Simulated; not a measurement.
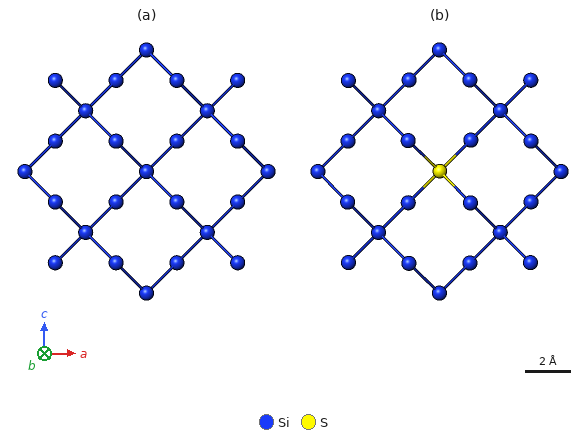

Left: perfect Si. Right: the same region with one point defect, after relaxing the atoms in a supercell of 64 sites. Style: ball-and-stick. Shown: the atoms within 6.0 Å of one point, in a slice 5.0 Å thick across the line of sight, along the b axis.

These are results of DFT, PBEsol, PAW, plane waves, not measurements. (plane-wave cutoff 420 eV; k-point mesh 1 × 1 × 1; mesh shifted by (0.25, 0.25, 0.25); no spin polarisation) Fermi-Dirac smearing of 0.01 eV. A uniform background neutralises the charged cell. The axes drawn are those of the host's conventional cell.

What kind of defect was made?

Answer. A silicon atom is replaced by sulfur.

The charge state of the cell is +2.

What does the relaxation do around it?

Answer. In the host the Si atom has 4 Si at 2.35 Å; the S atom ends with 4 Si at 2.40 to 2.43 Å. Of the host's atoms, a silicon atom moves furthest from its site, by 0.08 Å.

Limits of the set-up: the cell is charged, on a uniform background, and energies carry no finite-size correction.

The PBEsol relaxation behind this (64 atoms in its input) took 4.7 s of wall time on one NVIDIA GB300 GPU, with 8 threads of Arm Neoverse V2. Launch command: `dft run in.yaml --threads 8 --pin off --max-ram 118750MiB --runs-dir r --events-out ev --progress --plain --backend cuda --devices 0,`. The machine was shared with other jobs. The program was a development build.
